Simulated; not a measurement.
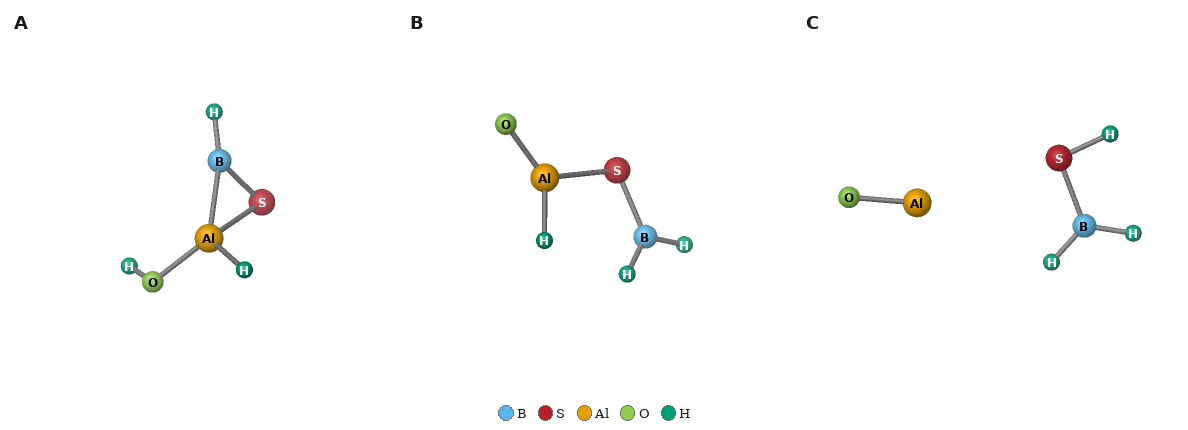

3 stationary structures of one formula. The species has charge −1 and is a spin singlet. Geometries: PBE-D4/def2-SVPD. Electronic energies: PBE-D4/def2-SVPD, without zero-point energy. No frequency run is at hand to confirm each as a minimum. Each is one conformer, not always the lowest.

### Rank them by energy, lowest first.

A is lowest (C1); B lies 33.4 kJ/mol above it (Cs), C lies 209.8 kJ/mol above it (Cs).

Time and hardware: 3 timed runs behind this (inputs of 7 atoms) needed 16 to 43 s of wall time each, on 2 threads of Intel Xeon Platinum 8488C. The hosts were shared, and the program was a development build.
